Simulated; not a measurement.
C2H5FOSi: molecular dynamics (part 2 of 3)

C2H5FOSi; RKS PBE-D4/def2-SVP. It belongs to a series of runs on one base structure; here: dynamics from the highest image of the converged band.

Geometry of the input (Å):
```
F  -1.4962  1.9391  -0.2714
C  -1.0687  1.2674  0.8104
C  -0.5550  0.0261  0.7211
O  -0.4505  -0.6672  -0.4588
Si 1.3693  -0.8976  -1.2729
H  -1.1789  1.8102  1.7616
H  -0.1712  -0.4915  1.6168
H  1.4389  -2.4091  -1.4134
H  2.2259  -0.6303  -0.0446
H  -0.0303  0.0017  -1.4459
```

What the program printed, continued
```
md step   104: t =    52.00 fs  T =  1992.4 K  F+E_penalty+E_count = -14776.12024069 eV  E_kin = 2.060298 eV  conserved = -14774.05994292 eV  (32 SCF iters, 3 dispersion substeps)
md step   105: t =    52.50 fs  T =  2150.6 K  F+E_penalty+E_count = -14776.28457445 eV  E_kin = 2.223858 eV  conserved = -14774.06071683 eV  (32 SCF iters, 3 dispersion substeps)
md step   106: t =    53.00 fs  T =  2294.3 K  F+E_penalty+E_count = -14776.43400466 eV  E_kin = 2.372452 eV  conserved = -14774.06155222 eV  (32 SCF iters, 3 dispersion substeps)
md step   107: t =    53.50 fs  T =  2411.2 K  F+E_penalty+E_count = -14776.55572291 eV  E_kin = 2.493354 eV  conserved = -14774.06236931 eV  (32 SCF iters, 3 dispersion substeps)
md step   108: t =    54.00 fs  T =  2489.5 K  F+E_penalty+E_count = -14776.63737374 eV  E_kin = 2.574302 eV  conserved = -14774.06307218 eV  (31 SCF iters, 3 dispersion substeps)
md step   109: t =    54.50 fs  T =  2519.3 K  F+E_penalty+E_count = -14776.66869488 eV  E_kin = 2.605158 eV  conserved = -14774.06353688 eV  (31 SCF iters, 3 dispersion substeps)
md step   110: t =    55.00 fs  T =  2494.8 K  F+E_penalty+E_count = -14776.64345891 eV  E_kin = 2.579865 eV  conserved = -14774.06359399 eV  (31 SCF iters, 3 dispersion substeps)
md step   111: t =    55.50 fs  T =  2416.5 K  F+E_penalty+E_count = -14776.56194048 eV  E_kin = 2.498874 eV  conserved = -14774.06306637 eV  (31 SCF iters, 3 dispersion substeps)
md step   112: t =    56.00 fs  T =  2293.3 K  F+E_penalty+E_count = -14776.43335486 eV  E_kin = 2.371484 eV  conserved = -14774.06187124 eV  (31 SCF iters, 3 dispersion substeps)
md step   113: t =    56.50 fs  T =  2143.5 K  F+E_penalty+E_count = -14776.27675986 eV  E_kin = 2.216594 eV  conserved = -14774.06016590 eV  (29 SCF iters, 3 dispersion substeps)
md step   114: t =    57.00 fs  T =  1992.1 K  F+E_penalty+E_count = -14776.11840406 eV  E_kin = 2.059980 eV  conserved = -14774.05842381 eV  (31 SCF iters, 3 dispersion substeps)
md step   115: t =    57.50 fs  T =  1863.8 K  F+E_penalty+E_count = -14775.98462746 eV  E_kin = 1.927345 eV  conserved = -14774.05728286 eV  (31 SCF iters, 3 dispersion substeps)
md step   116: t =    58.00 fs  T =  1774.9 K  F+E_penalty+E_count = -14775.89260718 eV  E_kin = 1.835431 eV  conserved = -14774.05717620 eV  (31 SCF iters, 3 dispersion substeps)
md step   117: t =    58.50 fs  T =  1727.2 K  F+E_penalty+E_count = -14775.84411532 eV  E_kin = 1.786082 eV  conserved = -14774.05803351 eV  (31 SCF iters, 3 dispersion substeps)
md step   118: t =    59.00 fs  T =  1708.9 K  F+E_penalty+E_count = -14775.82643901 eV  E_kin = 1.767100 eV  conserved = -14774.05933858 eV  (32 SCF iters, 3 dispersion substeps)
md step   119: t =    59.50 fs  T =  1701.2 K  F+E_penalty+E_count = -14775.81971152 eV  E_kin = 1.759221 eV  conserved = -14774.06049071 eV  (31 SCF iters, 3 dispersion substeps)
md step   120: t =    60.00 fs  T =  1687.1 K  F+E_penalty+E_count = -14775.80570187 eV  E_kin = 1.744572 eV  conserved = -14774.06113024 eV  (31 SCF iters, 3 dispersion substeps)
md step   121: t =    60.50 fs  T =  1655.7 K  F+E_penalty+E_count = -14775.77336995 eV  E_kin = 1.712151 eV  conserved = -14774.06121932 eV  (31 SCF iters, 3 dispersion substeps)
md step   122: t =    61.00 fs  T =  1604.2 K  F+E_penalty+E_count = -14775.71981422 eV  E_kin = 1.658889 eV  conserved = -14774.06092485 eV  (30 SCF iters, 3 dispersion substeps)
md step   123: t =    61.50 fs  T =  1535.3 K  F+E_penalty+E_count = -14775.64807687 eV  E_kin = 1.587610 eV  conserved = -14774.06046708 eV  (30 SCF iters, 3 dispersion substeps)
md step   124: t =    62.00 fs  T =  1454.4 K  F+E_penalty+E_count = -14775.56396350 eV  E_kin = 1.503939 eV  conserved = -14774.06002472 eV  (32 SCF iters, 3 dispersion substeps)
md step   125: t =    62.50 fs  T =  1367.1 K  F+E_penalty+E_count = -14775.47336539 eV  E_kin = 1.413669 eV  conserved = -14774.05969595 eV  (32 SCF iters, 3 dispersion substeps)
md step   126: t =    63.00 fs  T =  1277.7 K  F+E_penalty+E_count = -14775.38070607 eV  E_kin = 1.321204 eV  conserved = -14774.05950245 eV  (32 SCF iters, 3 dispersion substeps)
md step   127: t =    63.50 fs  T =  1188.6 K  F+E_penalty+E_count = -14775.28852630 eV  E_kin = 1.229117 eV  conserved = -14774.05940925 eV  (32 SCF iters, 3 dispersion substeps)
md step   128: t =    64.00 fs  T =  1101.1 K  F+E_penalty+E_count = -14775.19794166 eV  E_kin = 1.138589 eV  conserved = -14774.05935300 eV  (31 SCF iters, 3 dispersion substeps)
md step   129: t =    64.50 fs  T =  1015.7 K  F+E_penalty+E_count = -14775.10957705 eV  E_kin = 1.050309 eV  conserved = -14774.05926788 eV  (32 SCF iters, 3 dispersion substeps)
md step   130: t =    65.00 fs  T =   933.7 K  F+E_penalty+E_count = -14775.02458208 eV  E_kin = 0.965480 eV  conserved = -14774.05910246 eV  (32 SCF iters, 3 dispersion substeps)
md step   131: t =    65.50 fs  T =   857.4 K  F+E_penalty+E_count = -14774.94543029 eV  E_kin = 0.886595 eV  conserved = -14774.05883487 eV  (32 SCF iters, 3 dispersion substeps)
md step   132: t =    66.00 fs  T =   790.8 K  F+E_penalty+E_count = -14774.87626079 eV  E_kin = 0.817781 eV  conserved = -14774.05848021 eV  (30 SCF iters, 3 dispersion substeps)
md step   133: t =    66.50 fs  T =   739.3 K  F+E_penalty+E_count = -14774.82262139 eV  E_kin = 0.764526 eV  conserved = -14774.05809581 eV  (32 SCF iters, 3 dispersion substeps)
md step   134: t =    67.00 fs  T =   708.6 K  F+E_penalty+E_count = -14774.79056134 eV  E_kin = 0.732788 eV  conserved = -14774.05777367 eV  (32 SCF iters, 3 dispersion substeps)
md step   135: t =    67.50 fs  T =   703.6 K  F+E_penalty+E_count = -14774.78519392 eV  E_kin = 0.727574 eV  conserved = -14774.05761963 eV  (33 SCF iters, 3 dispersion substeps)
md step   136: t =    68.00 fs  T =   726.6 K  F+E_penalty+E_count = -14774.80905579 eV  E_kin = 0.751338 eV  conserved = -14774.05771799 eV  (33 SCF iters, 3 dispersion substeps)
md step   137: t =    68.50 fs  T =   776.2 K  F+E_penalty+E_count = -14774.86077703 eV  E_kin = 0.802678 eV  conserved = -14774.05809881 eV  (32 SCF iters, 3 dispersion substeps)
md step   138: t =    69.00 fs  T =   847.0 K  F+E_penalty+E_count = -14774.93458556 eV  E_kin = 0.875868 eV  conserved = -14774.05871806 eV  (32 SCF iters, 3 dispersion substeps)
md step   139: t =    69.50 fs  T =   929.8 K  F+E_penalty+E_count = -14775.02096639 eV  E_kin = 0.961498 eV  conserved = -14774.05946864 eV  (33 SCF iters, 3 dispersion substeps)
md step   140: t =    70.00 fs  T =  1013.6 K  F+E_penalty+E_count = -14775.10836138 eV  E_kin = 1.048153 eV  conserved = -14774.06020876 eV  (32 SCF iters, 3 dispersion substeps)
md step   141: t =    70.50 fs  T =  1087.6 K  F+E_penalty+E_count = -14775.18543610 eV  E_kin = 1.124643 eV  conserved = -14774.06079347 eV  (32 SCF iters, 3 dispersion substeps)
md step   142: t =    71.00 fs  T =  1143.3 K  F+E_penalty+E_count = -14775.24338106 eV  E_kin = 1.182288 eV  conserved = -14774.06109339 eV  (32 SCF iters, 3 dispersion substeps)
md step   143: t =    71.50 fs  T =  1176.8 K  F+E_penalty+E_count = -14775.27788205 eV  E_kin = 1.216864 eV  conserved = -14774.06101825 eV  (32 SCF iters, 3 dispersion substeps)
md step   144: t =    72.00 fs  T =  1189.4 K  F+E_penalty+E_count = -14775.29043885 eV  E_kin = 1.229898 eV  conserved = -14774.06054132 eV  (33 SCF iters, 3 dispersion substeps)
md step   145: t =    72.50 fs  T =  1188.4 K  F+E_penalty+E_count = -14775.28864278 eV  E_kin = 1.228906 eV  conserved = -14774.05973656 eV  (32 SCF iters, 3 dispersion substeps)
md step   146: t =    73.00 fs  T =  1185.7 K  F+E_penalty+E_count = -14775.28490716 eV  E_kin = 1.226103 eV  conserved = -14774.05880416 eV  (33 SCF iters, 3 dispersion substeps)
md step   147: t =    73.50 fs  T =  1194.6 K  F+E_penalty+E_count = -14775.29338246 eV  E_kin = 1.235349 eV  conserved = -14774.05803326 eV  (33 SCF iters, 3 dispersion substeps)
md step   148: t =    74.00 fs  T =  1226.2 K  F+E_penalty+E_count = -14775.32564015 eV  E_kin = 1.267947 eV  conserved = -14774.05769299 eV  (33 SCF iters, 3 dispersion substeps)
md step   149: t =    74.50 fs  T =  1285.1 K  F+E_penalty+E_count = -14775.38674722 eV  E_kin = 1.328855 eV  conserved = -14774.05789255 eV  (31 SCF iters, 3 dispersion substeps)
md step   150: t =    75.00 fs  T =  1368.5 K  F+E_penalty+E_count = -14775.47368933 eV  E_kin = 1.415170 eV  conserved = -14774.05851900 eV  (32 SCF iters, 3 dispersion substeps)
md step   151: t =    75.50 fs  T =  1467.7 K  F+E_penalty+E_count = -14775.57701212 eV  E_kin = 1.517706 eV  conserved = -14774.05930592 eV  (29 SCF iters, 3 dispersion substeps)
md step   152: t =    76.00 fs  T =  1571.2 K  F+E_penalty+E_count = -14775.68471591 eV  E_kin = 1.624737 eV  conserved = -14774.05997909 eV  (31 SCF iters, 3 dispersion substeps)
md step   153: t =    76.50 fs  T =  1669.1 K  F+E_penalty+E_count = -14775.78633726 eV  E_kin = 1.725964 eV  conserved = -14774.06037331 eV  (32 SCF iters, 3 dispersion substeps)
md step   154: t =    77.00 fs  T =  1755.2 K  F+E_penalty+E_count = -14775.87551241 eV  E_kin = 1.815052 eV  conserved = -14774.06046043 eV  (31 SCF iters, 3 dispersion substeps)
md step   155: t =    77.50 fs  T =  1827.9 K  F+E_penalty+E_count = -14775.95052345 eV  E_kin = 1.890209 eV  conserved = -14774.06031450 eV  (31 SCF iters, 3 dispersion substeps)
md step   156: t =    78.00 fs  T =  1888.9 K  F+E_penalty+E_count = -14776.01327807 eV  E_kin = 1.953223 eV  conserved = -14774.06005557 eV  (31 SCF iters, 3 dispersion substeps)
md step   157: t =    78.50 fs  T =  1941.5 K  F+E_penalty+E_count = -14776.06750971 eV  E_kin = 2.007704 eV  conserved = -14774.05980598 eV  (31 SCF iters, 3 dispersion substeps)
md step   158: t =    79.00 fs  T =  1989.4 K  F+E_penalty+E_count = -14776.11690536 eV  E_kin = 2.057248 eV  conserved = -14774.05965694 eV  (31 SCF iters, 3 dispersion substeps)
md step   159: t =    79.50 fs  T =  2034.7 K  F+E_penalty+E_count = -14776.16369989 eV  E_kin = 2.104055 eV  conserved = -14774.05964469 eV  (30 SCF iters, 3 dispersion substeps)
md step   160: t =    80.00 fs  T =  2077.5 K  F+E_penalty+E_count = -14776.20808197 eV  E_kin = 2.148331 eV  conserved = -14774.05975076 eV  (30 SCF iters, 3 dispersion substeps)
md step   161: t =    80.50 fs  T =  2116.4 K  F+E_penalty+E_count = -14776.24845511 eV  E_kin = 2.188538 eV  conserved = -14774.05991700 eV  (30 SCF iters, 3 dispersion substeps)
md step   162: t =    81.00 fs  T =  2149.0 K  F+E_penalty+E_count = -14776.28231143 eV  E_kin = 2.222238 eV  conserved = -14774.06007329 eV  (31 SCF iters, 3 dispersion substeps)
md step   163: t =    81.50 fs  T =  2173.1 K  F+E_penalty+E_count = -14776.30729233 eV  E_kin = 2.247128 eV  conserved = -14774.06016445 eV  (31 SCF iters, 3 dispersion substeps)
md step   164: t =    82.00 fs  T =  2187.3 K  F+E_penalty+E_count = -14776.32201943 eV  E_kin = 2.261848 eV  conserved = -14774.06017118 eV  (31 SCF iters, 3 dispersion substeps)
md step   165: t =    82.50 fs  T =  2191.6 K  F+E_penalty+E_count = -14776.32640274 eV  E_kin = 2.266290 eV  conserved = -14774.06011259 eV  (31 SCF iters, 3 dispersion substeps)
md step   166: t =    83.00 fs  T =  2186.8 K  F+E_penalty+E_count = -14776.32136325 eV  E_kin = 2.261326 eV  conserved = -14774.06003736 eV  (31 SCF iters, 3 dispersion substeps)
md step   167: t =    83.50 fs  T =  2174.0 K  F+E_penalty+E_count = -14776.30810438 eV  E_kin = 2.248099 eV  conserved = -14774.06000512 eV  (31 SCF iters, 3 dispersion substeps)
md step   168: t =    84.00 fs  T =  2153.8 K  F+E_penalty+E_count = -14776.28721705 eV  E_kin = 2.227153 eV  conserved = -14774.06006423 eV  (31 SCF iters, 3 dispersion substeps)
md step   169: t =    84.50 fs  T =  2125.3 K  F+E_penalty+E_count = -14776.25794629 eV  E_kin = 2.197714 eV  conserved = -14774.06023269 eV  (31 SCF iters, 3 dispersion substeps)
md step   170: t =    85.00 fs  T =  2086.3 K  F+E_penalty+E_count = -14776.21787589 eV  E_kin = 2.157380 eV  conserved = -14774.06049575 eV  (29 SCF iters, 3 dispersion substeps)
md step   171: t =    85.50 fs  T =  2033.0 K  F+E_penalty+E_count = -14776.16313893 eV  E_kin = 2.102326 eV  conserved = -14774.06081276 eV  (31 SCF iters, 3 dispersion substeps)
md step   172: t =    86.00 fs  T =  1961.1 K  F+E_penalty+E_count = -14776.08909976 eV  E_kin = 2.027975 eV  conserved = -14774.06112471 eV  (31 SCF iters, 3 dispersion substeps)
md step   173: t =    86.50 fs  T =  1866.4 K  F+E_penalty+E_count = -14775.99135869 eV  E_kin = 1.929999 eV  conserved = -14774.06136007 eV  (31 SCF iters, 3 dispersion substeps)
md step   174: t =    87.00 fs  T =  1746.0 K  F+E_penalty+E_count = -14775.86697523 eV  E_kin = 1.805549 eV  conserved = -14774.06142583 eV  (31 SCF iters, 3 dispersion substeps)
md step   175: t =    87.50 fs  T =  1600.2 K  F+E_penalty+E_count = -14775.71593518 eV  E_kin = 1.654720 eV  conserved = -14774.06121481 eV  (31 SCF iters, 3 dispersion substeps)
md step   176: t =    88.00 fs  T =  1433.3 K  F+E_penalty+E_count = -14775.54276166 eV  E_kin = 1.482131 eV  conserved = -14774.06063091 eV  (31 SCF iters, 3 dispersion substeps)
md step   177: t =    88.50 fs  T =  1255.4 K  F+E_penalty+E_count = -14775.35781975 eV  E_kin = 1.298166 eV  conserved = -14774.05965420 eV  (31 SCF iters, 3 dispersion substeps)
md step   178: t =    89.00 fs  T =  1082.0 K  F+E_penalty+E_count = -14775.17734292 eV  E_kin = 1.118920 eV  conserved = -14774.05842289 eV  (32 SCF iters, 3 dispersion substeps)
md step   179: t =    89.50 fs  T =   932.1 K  F+E_penalty+E_count = -14775.02107297 eV  E_kin = 0.963816 eV  conserved = -14774.05725739 eV  (33 SCF iters, 3 dispersion substeps)
md step   180: t =    90.00 fs  T =   822.7 K  F+E_penalty+E_count = -14774.90728410 eV  E_kin = 0.850725 eV  conserved = -14774.05655895 eV  (33 SCF iters, 3 dispersion substeps)
md step   181: t =    90.50 fs  T =   764.1 K  F+E_penalty+E_count = -14774.84677536 eV  E_kin = 0.790177 eV  conserved = -14774.05659822 eV  (33 SCF iters, 3 dispersion substeps)
md step   182: t =    91.00 fs  T =   755.8 K  F+E_penalty+E_count = -14774.83889913 eV  E_kin = 0.781559 eV  conserved = -14774.05733996 eV  (33 SCF iters, 3 dispersion substeps)
md step   183: t =    91.50 fs  T =   786.9 K  F+E_penalty+E_count = -14774.87212518 eV  E_kin = 0.813672 eV  conserved = -14774.05845295 eV  (33 SCF iters, 3 dispersion substeps)
md step   184: t =    92.00 fs  T =   840.8 K  F+E_penalty+E_count = -14774.92897451 eV  E_kin = 0.869470 eV  conserved = -14774.05950461 eV  (32 SCF iters, 3 dispersion substeps)
md step   185: t =    92.50 fs  T =   901.6 K  F+E_penalty+E_count = -14774.99253649 eV  E_kin = 0.932356 eV  conserved = -14774.06018025 eV  (32 SCF iters, 3 dispersion substeps)
md step   186: t =    93.00 fs  T =   958.3 K  F+E_penalty+E_count = -14775.05135562 eV  E_kin = 0.990971 eV  conserved = -14774.06038492 eV  (32 SCF iters, 3 dispersion substeps)
md step   187: t =    93.50 fs  T =  1006.6 K  F+E_penalty+E_count = -14775.10109726 eV  E_kin = 1.040886 eV  conserved = -14774.06021175 eV  (32 SCF iters, 3 dispersion substeps)
md step   188: t =    94.00 fs  T =  1047.8 K  F+E_penalty+E_count = -14775.14335132 eV  E_kin = 1.083506 eV  conserved = -14774.05984521 eV  (32 SCF iters, 3 dispersion substeps)
md step   189: t =    94.50 fs  T =  1086.4 K  F+E_penalty+E_count = -14775.18294283 eV  E_kin = 1.123476 eV  conserved = -14774.05946710 eV  (30 SCF iters, 3 dispersion substeps)
md step   190: t =    95.00 fs  T =  1127.5 K  F+E_penalty+E_count = -14775.22515717 eV  E_kin = 1.165956 eV  conserved = -14774.05920110 eV  (32 SCF iters, 3 dispersion substeps)
md step   191: t =    95.50 fs  T =  1174.7 K  F+E_penalty+E_count = -14775.27380998 eV  E_kin = 1.214720 eV  conserved = -14774.05909015 eV  (32 SCF iters, 3 dispersion substeps)
md step   192: t =    96.00 fs  T =  1229.5 K  F+E_penalty+E_count = -14775.33050420 eV  E_kin = 1.271391 eV  conserved = -14774.05911334 eV  (32 SCF iters, 3 dispersion substeps)
md step   193: t =    96.50 fs  T =  1291.6 K  F+E_penalty+E_count = -14775.39486787 eV  E_kin = 1.335649 eV  conserved = -14774.05921858 eV  (31 SCF iters, 3 dispersion substeps)
md step   194: t =    97.00 fs  T =  1359.6 K  F+E_penalty+E_count = -14775.46530692 eV  E_kin = 1.405955 eV  conserved = -14774.05935227 eV  (31 SCF iters, 3 dispersion substeps)
md step   195: t =    97.50 fs  T =  1431.6 K  F+E_penalty+E_count = -14775.53982686 eV  E_kin = 1.480352 eV  conserved = -14774.05947445 eV  (30 SCF iters, 3 dispersion substeps)
md step   196: t =    98.00 fs  T =  1505.8 K  F+E_penalty+E_count = -14775.61666035 eV  E_kin = 1.557095 eV  conserved = -14774.05956514 eV  (30 SCF iters, 3 dispersion substeps)
md step   197: t =    98.50 fs  T =  1581.1 K  F+E_penalty+E_count = -14775.69460751 eV  E_kin = 1.634989 eV  conserved = -14774.05961839 eV  (31 SCF iters, 3 dispersion substeps)
md step   198: t =    99.00 fs  T =  1657.0 K  F+E_penalty+E_count = -14775.77311746 eV  E_kin = 1.713475 eV  conserved = -14774.05964248 eV  (31 SCF iters, 3 dispersion substeps)
md step   199: t =    99.50 fs  T =  1733.4 K  F+E_penalty+E_count = -14775.85211189 eV  E_kin = 1.792447 eV  conserved = -14774.05966515 eV  (31 SCF iters, 3 dispersion substeps)
these checks for a lower state are left out or cut short: starts, cluster_reference, orbital_swaps, neighbouring_geometries, increment
1093 factors; their error is unknown
mean field -14775.74450662 eV, -542.9985952591 hartree, gradient 1.7e-5 eV, S^2 0.000000; 0 other end points of the search recorded, 0 dependent functions left out
the calculation of the forces begins
reference -14775.74454046 eV, -542.9985965025 hartree; 24, 24 occupied and 75, 75 virtual orbitals, 1093 factors
1093 factors; their error is unknown
mean field evaluation 1632: about -14770.2469 eV, gradient 5.0e1 eV
mean field -14775.74450662 eV, -542.9985952591 hartree, gradient 1.9e-5 eV, S^2 0.000000; 1 other end points of the search recorded, 0 dependent functions left out
the calculation of the forces begins
reference -14775.74454046 eV, -542.9985965025 hartree; 24, 24 occupied and 75, 75 virtual orbitals, 1093 factors
md step   200: t =   100.00 fs  T =  1810.1 K  F+E_penalty+E_count = -14775.93151377 eV  E_kin = 1.871783 eV  conserved = -14774.05973070 eV  (29 SCF iters, 3 dispersion substeps)
```

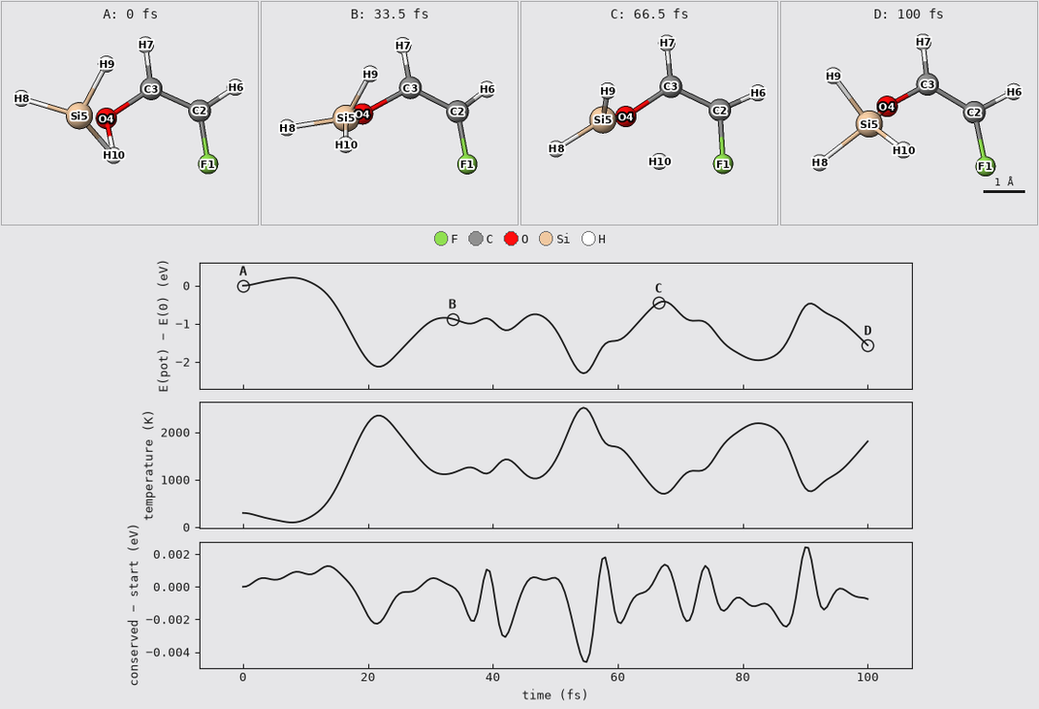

Figure 1. Frames of the molecular dynamics (ball-and-stick, seen at a tilt) above the curves, on which the letters mark them. The trajectory kept here has 201 frames over 100 fs. The temperature starts at 300 K, ranges from 99 to 2519 K and averages 1524 K over the second half. The potential energy ends 1.562 eV below its first value. The conserved quantity stays within 0.007 eV. After an unweighted best fit of the last frame on the first, the root-mean-square displacement is 0.81 Å, and H10 has moved furthest (1.61 Å).

Time and hardware: the PBE-D4/def2-SVP dynamics run behind this (10 atoms in its input) took 4.5 min of wall time on 2 threads of Arm Neoverse V2, with a peak memory of 0.12 GiB. The command was `dft run input.yaml --threads 2 --pin off --max-ram 3072MiB --backend cpu --events-out ev --progress --plain --runs-dir out`. The host was shared, so the time is rough. The program was a development build.
